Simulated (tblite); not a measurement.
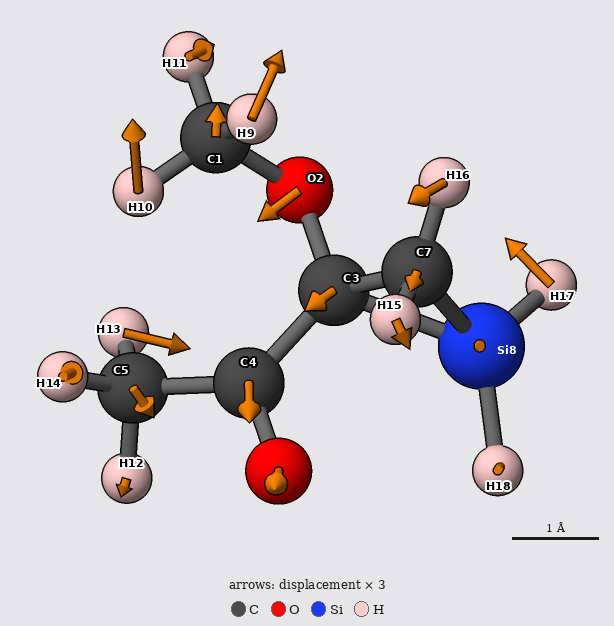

A relaxation of C5H10O2Si. The starting structure is drawn; orange arrows show the displacements, magnified 3 times. The two geometries are superimposed by the best rigid fit.

Style: ball-and-stick. Shown from a free direction.

The calculation used GFN2-xTB geometry optimisation, gas phase (tblite). 

**Atoms of which element are displaced furthest, and by how much?**

Hydrogen: up to 0.35 Å, against 0.26 Å for oxygen.

**What did the optimiser do to the structure, and how much energy did it gain?**

An H atom moves most after the best rigid fit: 0.35 Å. By element the largest moves are H 0.35 Å, O 0.26 Å, C 0.23 Å, Si 0.04 Å. Some distances before and after: C–Si 1.864 → 1.950 Å, C–H 1.144 → 1.088 Å, C–C 1.497 → 1.540 Å, C–C 1.469 → 1.512 Å. Bond angles that change, for instance: C–C–C 129.4° → 117.2°, H–C–H 102.3° → 110.6°, C–C–O 114.9° → 122.1°. After 75 geometry steps the energy has fallen by 15.0 kcal/mol.

The GFN2-xTB geometry optimisation behind this (18 atoms in its input) took 1.7 s of wall time on one thread of Intel Xeon at 2.5 GHz, with a peak memory of 0.18 GiB. The host was shared with other jobs.
